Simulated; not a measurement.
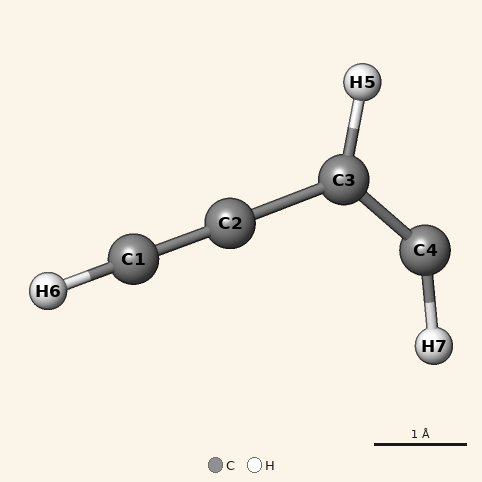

Orthographic view with a scale bar. Charge 0, doublet. The computed structure is the end point of a PBE0-D4/def2-TZVP optimisation. No frequency run is at hand to confirm it as a minimum.

Reconstruct the coordinates (Å) as seen: x to the right, y up, z towards the viewer, origin at the mean of the atomic positions.

```xyz
7
C4H3
C   -1.63  -0.28   0.72
C   -0.57   0.11   0.30
C    0.67   0.58  -0.20
C    1.56  -0.19  -0.79
H    0.87   1.65  -0.08
H   -2.56  -0.63   1.10
H    1.65  -1.23  -1.05
```

Timing: a run of the PBE0-D4/def2-TZVP calculation behind this (7 atoms in its input) took 40 s on 2 threads of Intel Xeon Platinum 8259CL. The host was shared with other jobs. The program was a development build.
